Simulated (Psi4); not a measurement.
## Run report: AlO, single-point calculation (part 1 of 2)

The run: single-point calculation of AlO (oxoaluminum), multiplicity 2, SMILES [O]=[Al]. Method and program: CISD/6-31+G**, ROHF (Psi4 1.11).

The geometry comes from this level: GFN2-xTB.

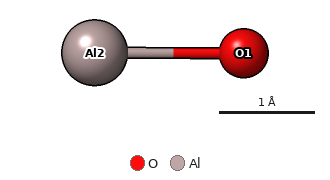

*The structure (ball-and-stick view, seen at a tilt; atoms are numbered from 1 in the order of the input). Sticks mark near contacts.*

**Key numbers**

| quantity | value |
| --- | --- |
| outcome | converged |
| total energy | −316.945454 hartree |
| SCF energy | −316.712867 hartree |
| correlation energy | −0.232587 hartree |
| basis functions | 42 |
| hardware | 1 thread of INTEL XEON PLATINUM @ 2.30GHz (Emerald Rapids), 24 GiB of memory available, shared host |
| wall time | 5.1 s |
| peak memory | 0.22 GiB |

**Remarks**

Settings chosen away from the usual ones: e_convergence set to 1e-07; ints_tolerance set to 1e-10.

**Input (calc.in)**
```
memory 1600 MB

molecule geom {
  0 2
  O      0.000000     0.000000     0.000000
  Al     0.000000     0.000000     1.570050
  units angstrom
}

set reference rohf
set freeze_core true
set scf_type pk
set num_roots 4
set calc_s_squared true
set e_convergence 1e-07
set ints_tolerance 1e-10

energy("cisd/6-31+G**")
```

Launch command:
```bash
psi4 -i calc.in -o calc.out -n 1
```

**The program's output**
```
Psi4 1.11 release

   => Loading Basis Set <=

    Name: 6-31+G**
    Role: ORBITAL
    Keyword: BASIS

         ---------------------------------------------------------
                                   SCF
                             ROHF Reference
                        1 Threads,   1525 MiB Core
         ---------------------------------------------------------

  ==> Geometry <==

    Molecular point group: c2v
    Full point group: C_inf_v

    Geometry (in Angstrom), charge = 0, multiplicity = 2:

       Center              X                  Y                   Z               Mass
    ------------   -----------------  -----------------  -----------------  -----------------
         O            0.000000000000     0.000000000000    -0.985711045572    15.994914619570
         AL           0.000000000000     0.000000000000     0.584338954428    26.981538530000

  Running in c2v symmetry.

  Rotational constants: A = ************  B =      0.68101  C =      0.68101 [cm^-1]
  Rotational constants: A = ************  B =  20416.07097  C =  20416.07097 [MHz]
  Nuclear repulsion =   35.052660685761602

  Charge       = 0
  Multiplicity = 2
  Electrons    = 21
  Nalpha       = 11
  Nbeta        = 10

  ==> Algorithm <==

  SCF Algorithm Type is PK.
  DIIS enabled.
  MOM disabled.
  Fractional occupation disabled.
  Guess Type is SAD.
  Energy threshold   = 1.00e-07
  Density threshold  = 1.00e-08
  Integral threshold = 1.00e-10

  ==> Primary Basis <==

  Basis Set: 6-31+G**
    Blend: 6-31+G**
    Number of shells: 18
    Number of basis functions: 42
    Number of Cartesian functions: 42
    Spherical Harmonics?: false
    Max angular momentum: 2

  ==> Integral Setup <==

  Using in-core PK algorithm.
   Calculation information:
      Number of atoms:                   2
      Number of AO shells:              18
      Number of primitives:             46
      Number of atomic orbitals:        42
      Number of basis functions:        42

      Integral cutoff                 1.00e-10
      Number of threads:                 1

  Performing in-core PK
  Using 816312 doubles for integral storage.
  We computed 14535 shell quartets total.
  Whereas there are 14706 unique shell quartets.

  ==> DiskJK: Disk-Based J/K Matrices <==

    J tasked:                  Yes
    K tasked:                  Yes
    wK tasked:                  No
    Memory [MiB]:             1144
    Schwarz Cutoff:          1E-10

  Minimum eigenvalue in the overlap matrix is 2.3066150597E-03.
  Reciprocal condition number of the overlap matrix is 3.7022415946E-04.
    Using symmetric orthogonalization.

  ==> Pre-Iterations <==

  SCF Guess: Superposition of Atomic Densities via on-the-fly atomic UHF (no occupation information).

   -------------------------
    Irrep   Nso     Nmo
   -------------------------
     A1        22      22
     A2         2       2
     B1         9       9
     B2         9       9
   -------------------------
    Total      42      42
   -------------------------

  ==> Iterations <==

                        Total Energy        Delta E     RMS |[F,P]|

   @ROHF iter SAD:  -315.74633688022664   -3.15746e+02   0.00000e+00
   @ROHF iter   1:  -316.44224490997448   -6.95908e-01   2.13722e-02 DIIS
   @ROHF iter   2:  -315.76022552664801    6.82019e-01   4.12664e-02 DIIS
   @ROHF iter   3:  -316.70522974524283   -9.45004e-01   2.80960e-03 DIIS
   @ROHF iter   4:  -316.71200375994391   -6.77401e-03   6.12312e-04 DIIS
   @ROHF iter   5:  -316.71269147265508   -6.87713e-04   2.94105e-04 DIIS
   @ROHF iter   6:  -316.71284042625723   -1.48954e-04   1.35363e-04 DIIS
   @ROHF iter   7:  -316.71286155398178   -2.11277e-05   4.19419e-05 DIIS
   @ROHF iter   8:  -316.71286571413054   -4.16015e-06   1.31950e-05 DIIS
   @ROHF iter   9:  -316.71286673254406   -1.01841e-06   4.69768e-06 DIIS
   @ROHF iter  10:  -316.71286677242142   -3.98774e-08   4.11960e-07 DIIS
   @ROHF iter  11:  -316.71286677271308   -2.91664e-10   7.90298e-08 DIIS
   @ROHF iter  12:  -316.71286677272741   -1.43245e-11   2.25595e-08 DIIS
   @ROHF iter  13:  -316.71286677272803   -6.25278e-13   2.56878e-09 DIIS
  Energy and wave function converged.

  ==> Post-Iterations <==

    Orbital Energies [Eh]
    ---------------------

    Doubly Occupied:

       1A1   -58.498212     2A1   -20.487380     3A1    -4.924570
       1B1    -3.236406     1B2    -3.236406     4A1    -3.235356
       5A1    -1.168747     6A1    -0.472420     2B1    -0.406473
       2B2    -0.406473

    Singly Occupied:

       7A1    -0.215064

    Virtual:

       3B2     0.032994     3B1     0.032994     8A1     0.052382
       9A1     0.076338     4B1     0.116993     4B2     0.116993
      10A1     0.161293     5B2     0.337802     5B1     0.337802
      11A1     0.345999    12A1     0.356214     6B1     0.422991
       6B2     0.422991    13A1     0.459234    14A1     0.571826
       1A2     0.633493    15A1     0.633493     7B1     0.757552
       7B2     0.757552    16A1     1.203220     8B2     1.565451
       8B1     1.565451    17A1     1.597670    18A1     1.891165
      19A1     2.197031     2A2     2.197031    20A1     2.284193
       9B2     2.395590     9B1     2.395590    21A1     2.917532
      22A1     4.543697

    Final Occupation by Irrep:
             A1    A2    B1    B2
    DOCC [     6,    0,    2,    2 ]
    SOCC [     1,    0,    0,    0 ]
    NA   [     7,    0,    2,    2 ]
    NB   [     6,    0,    2,    2 ]

  @ROHF Final Energy:  -316.71286677272803

   => Energetics <=

    Nuclear Repulsion Energy =             35.0526606857616017
    One-Electron Energy =                -510.9818942457116009
    Two-Electron Energy =                 159.2163667872219435
    Total Energy =                       -316.7128667727280344

Computation Completed

Properties will be evaluated at   0.000000,   0.000000,   0.000000 [a0]

Properties computed using the SCF density matrix

 Multipole Moments:

 ------------------------------------------------------------------------------------
     Multipole            Electronic (a.u.)      Nuclear  (a.u.)        Total (a.u.)
 ------------------------------------------------------------------------------------

 L = 1.  Multiply by 2.5417464519 to convert [e a0] to [Debye]
 Dipole X            :          0.0000000            0.0000000            0.0000000
 Dipole Y            :          0.0000000            0.0000000            0.0000000
 Dipole Z            :          2.9718611           -0.5466637            2.4251974
 Magnitude           :                                                    2.4251974

 ------------------------------------------------------------------------------------

	total time  =          0 seconds =       0.00 minutes
 MINTS: Wrapper to libmints.

   Calculation information:
      Number of threads:                 1
      Number of atoms:                   2
      Number of AO shells:              18
      Number of SO shells:              18
      Number of primitives:             46
      Number of atomic orbitals:        42
      Number of basis functions:        42

      Number of irreps:                  4
      Integral cutoff                 1.00e-10
      Number of functions per irrep: [  22    2    9    9 ]

 OEINTS: Overlap, kinetic, potential, dipole, and quadrupole integrals
         stored in file 35.

      Computing two-electron integrals...done
      Computed 106952 non-zero two-electron integrals.
        Stored in file 33.

         ---------------------------------------------------------
                          Configuration Interaction
                            (a 'D E T C I' module)

         ---------------------------------------------------------

Warning: iopen=0,opentype!=closed. Making iopen=1

   ==> Parameters <==

    EX LEVEL       =        2      H0 BLOCKSIZE  =     1000
    VAL EX LEVEL   =        0      H0 GUESS SIZE =     1000
    H0COUPLINGSIZE =        0      H0 COUPLING   =       NO
    MAXITER        =       24      NUM PRINT     =       20
    NUM ROOTS      =        4      ICORE         =        1
    PRINT LVL      =        1      FCI           =       NO
    R CONV         = 1.00e-04      MIXED         =      YES
    E CONV         = 1.00e-07      MIXED4        =      YES
    R4S            =       NO      REPL OTF      =       NO
    DIAG METHOD    =      SEM      FOLLOW ROOT   =        0
    PRECONDITIONER = DAVIDSON      UPDATE        = DAVIDSON
    S              =   0.5000      Ms0           =       NO
    GUESS VECTOR   =  H0BLOCK      OPENTYPE      = HIGHSPIN
    COLLAPSE SIZE  =        1      HD AVG        = EVANGELISTI
    MAX NUM VECS   =      100      REF SYM       =     AUTO
    IOPEN        =      YES

    EX ALLOW       =  1  1
    STATE AVERAGE  =  0(1.00)

   ==> CI Orbital and Space information <==

    RAS1 LVL      =        4      A RAS3 MAX    =        2
    RAS1 MIN      =        7      B RAS3 MAX    =        2
    A RAS1 LVL    =        4      RAS4 LVL      =       36
    A RAS1 MIN    =        3      A RAS4 MAX    =        0
    A RAS1 MAX    =        5      B RAS4 MAX    =        0
    B RAS1 LVL    =        4      RAS4 MAX      =        0
    B RAS1 MIN    =        2      A RAS34 MAX   =        2
    B RAS1 MAX    =        4      B RAS34 MAX   =        2
    RAS3 LVL      =        5      RAS34 MAX     =        2
    RAS3 MAX      =        2
   ------------------------------------------------------
               Space    Total    A1    A2    B1    B2
   ------------------------------------------------------
                 Nso       42    22     2     9     9
                 Nmo       42    22     2     9     9
               Ndocc       10     6     0     2     2
               Nsocc        1     1     0     0     0
   ------------------------------------------------------
                       CI Spaces
   ------------------------------------------------------
        Dropped DOCC        6     4     0     1     1
                RAS1        5     3     0     1     1
                RAS2        0     0     0     0     0
                RAS3       31    15     2     7     7
                RAS4        0     0     0     0     0
      Active (total)       36    18     2     8     8
        Dropped UOCC        0     0     0     0     0
   ------------------------------------------------------

   ==> Setting up CI strings <==
```
